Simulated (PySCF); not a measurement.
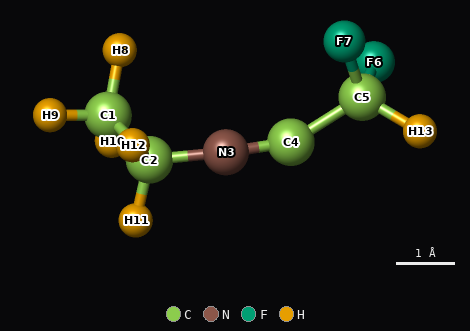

Fig. 1: The structure (ball-and-stick view, seen at a tilt; atoms are numbered from 1 in the order of the input).

NMR shielding calculation of C$_{4}$H$_{6}$F$_{2}$N (charge +1)

System: C$_{4}$H$_{6}$F$_{2}$N, charge +1.
Method: GIAO PBE0/pcSseg-1 NMR shielding, non-relativistic, gas phase (PySCF 2.14.0).

The geometry comes from this level: GFN2-xTB, MD frame at 250 fs, 600 K. It belongs to a series of runs on one base structure; here: MD frame at 250 fs, 600 K. Figures and captions count atoms from 1; the log counts them from 0 in places.

### The input
```
{"job": {"kind": "nmr", "xc": "PBE0", "basis": "pcSseg-1", "pop": false}, "charge": 1, "multiplicity": 1}
C      1.456200    -0.253100     1.123200
C      0.848300     0.388500    -0.154500
N     -0.452400     0.141900    -0.403100
C     -1.536800    -0.299000    -0.462200
C     -2.963500    -0.379700    -0.077400
F     -3.172200    -1.305600     0.811700
F     -3.124700     0.732400     0.600400
H      0.901500    -0.042300     2.123800
H      2.344500     0.330800     1.268100
H      1.699300    -1.313500     1.047100
H      1.453300    -0.031600    -0.983800
H      0.866200     1.520800    -0.215200
H     -3.771200    -0.463900    -1.005800
```

The first line tells a small driver script what to run in PySCF; the rest is the geometry in Å.

Launched with:
```bash
OMP_NUM_THREADS=1 python <driver script> task.json out
```

### Log
```
coarse grid: 11304 points
cycle   1  E = -409.4503633551  dE =  1.433e+00  |g| = 7.890e-01  |ddm| = 3.070e+00
cycle   2  E = -409.2757189328  dE =  1.746e-01  |g| = 1.294e+00  |ddm| = 1.265e+00
cycle   3  E = -409.5638472691  dE = -2.881e-01  |g| = 2.248e-01  |ddm| = 7.821e-01
cycle   4  E = -409.5721362379  dE = -8.289e-03  |g| = 1.092e-01  |ddm| = 1.665e-01
cycle   5  E = -409.5744968828  dE = -2.361e-03  |g| = 2.260e-02  |ddm| = 6.316e-02
cycle   6  E = -409.5745905852  dE = -9.370e-05  |g| = 3.201e-03  |ddm| = 1.652e-02
cycle   7  E = -409.5745923493  dE = -1.764e-06  |g| = 1.227e-03  |ddm| = 2.430e-03
final grid: 111264 points
cycle   8  E = -409.6262068797  dE = -3.192e-05  |g| = 5.982e-03  |ddm| = 2.029e-02
cycle   9  E = -409.6262032313  dE =  3.648e-06  |g| = 7.636e-03  |ddm| = 8.610e-03
cycle  10  E = -409.6262145086  dE = -1.128e-05  |g| = 1.541e-03  |ddm| = 4.793e-03
cycle  11  E = -409.6262149534  dE = -4.448e-07  |g| = 5.683e-04  |ddm| = 1.096e-03
cycle  12  E = -409.6262150141  dE = -6.072e-08  |g| = 1.279e-04  |ddm| = 3.309e-04
cycle  13  E = -409.6262150167  dE = -2.622e-09  |g| = 3.709e-05  |ddm| = 8.737e-05
cycle  14  E = -409.6262150170  dE = -2.777e-10  |g| = 7.734e-06  |ddm| = 2.757e-05
```

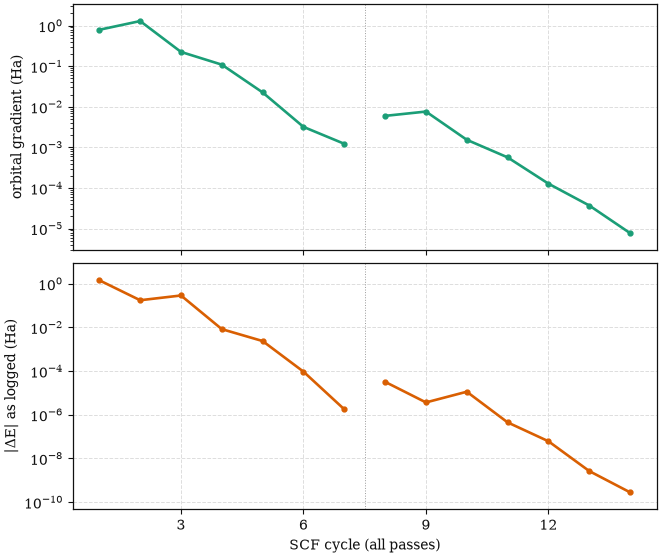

Fig. 2: Convergence of the self-consistent field: orbital gradient and size of the energy change against the SCF cycle. The dotted line marks the change from a coarse to the final integration grid. The first 7 cycles use a coarse grid, the final grid takes over at cycle 8, and the field converges after 14 cycles in all.

```
converged SCF energy = -409.6262150170

GIAO shielding tensors (ppm)
atom      isotropic    diamagn.    paramagn.     s11        s22        s33       span
  0 C      162.440     246.180     -83.740    143.004    157.377    186.939     43.935
  1 C      152.030     251.258     -99.228    121.900    150.793    183.396     61.496
  2 N       54.871     335.624    -280.753    -76.784    -61.076    302.474    379.259
  3 C       71.635     272.215    -200.580    -25.388    -20.596    260.889    286.278
  4 C       77.293     228.027    -150.734     60.995     77.256     93.627     32.632
  5 F      291.040     467.159    -176.119    185.232    301.388    386.500    201.268
  6 F      253.434     470.776    -217.342    141.028    283.187    336.086    195.058
  7 H       27.489      27.056       0.432     23.652     25.661     33.152      9.500
  8 H       29.628      27.096       2.531     25.046     26.681     37.156     12.110
  9 H       28.763      28.027       0.736     24.858     26.464     34.967     10.110
 10 H       26.715      28.223      -1.509     21.340     26.116     32.687     11.347
 11 H       26.533      27.419      -0.886     20.759     26.151     32.688     11.929
 12 H       22.375      19.984       2.391     19.228     19.999     27.899      8.672
```

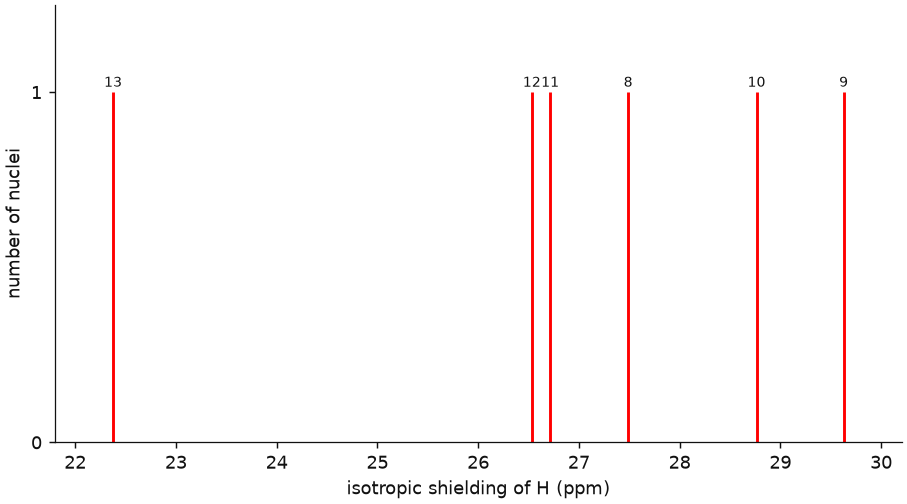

Fig. 3: Isotropic shieldings of the hydrogen nuclei in this fixed geometry, labelled by atom number; shielding grows to the right, so chemical shift grows to the left. The least shielded is H13 (22.4 ppm), the most shielded H9 (29.6 ppm).

### Key numbers

```csv
quantity,value
outcome,converged
total energy,−409.626215 hartree
HOMO,−14.99 eV
LUMO,−7.59 eV
"isotropic shielding, C",71.6 to 162.4 ppm
"isotropic shielding, N",54.9 ppm
"isotropic shielding, F",253.4 to 291.0 ppm
"isotropic shielding, H",22.4 to 29.6 ppm
hardware,"1 CPU thread, shared host"
wall time,43 s
peak memory,0.84 GiB
```

Hardware: one thread of Intel Xeon at 2.5 GHz. The machine was shared with other jobs.
